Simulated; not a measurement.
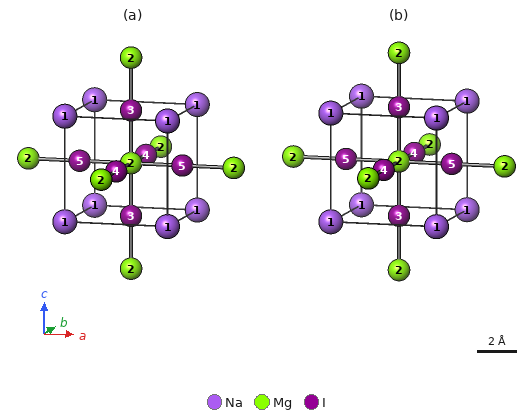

The structure of solid NaMgI₃ (built on the cubic perovskite type) before (left) and after (right) a relaxation, at one scale.

The picture is a ball-and-stick view of the cell of the calculation, seen slightly off an axis.

Computed with DFT, PBEsol, plane waves, PAW. Set-up: plane-wave cutoff 420 eV; k-point mesh 4 × 4 × 4; occupations fermi dirac; smearing width 0.03 eV; no spin polarisation; cell and atoms relaxed; force threshold 0.01 eV/Å; at most 120 steps.

Describe what moved and what it gained.

Answer. After 3 accepted moves (4 points after the start) the energy has fallen by 0.100 eV per cell of the calculation. All forces vanish by symmetry, so only the cell relaxes. The pressure goes from 2.25 to 0.00 GPa. The SCF was repeated once at an unchanged geometry on a basis and grid sized afresh for the cell, which shifted the energy by 1.2 meV per cell of the calculation at most. No atom moves by more than 0.005 Å relative to the cell. The drawn cell changes as follows: a = b = c 5.560 → 5.722 Å (+2.9 %); the volume changes by +9.0 %. Near-neighbour distances that change, for instance: Mg2–I3 2.780 → 2.861 Å. The space group stays Pm-3m (No. 221).

Timing: a run of the PBEsol relaxation behind this (5 atoms in its input) took 8.8 s of wall time on 2 threads of Arm Neoverse V2, with a peak memory of 0.46 GiB. Launch command: `dft run input.yaml --threads 2 --pin off --max-ram 2211MiB --backend cpu --events-out ev --progress --plain --runs-dir out`. The host was shared, so the time is rough. The program was a development build.
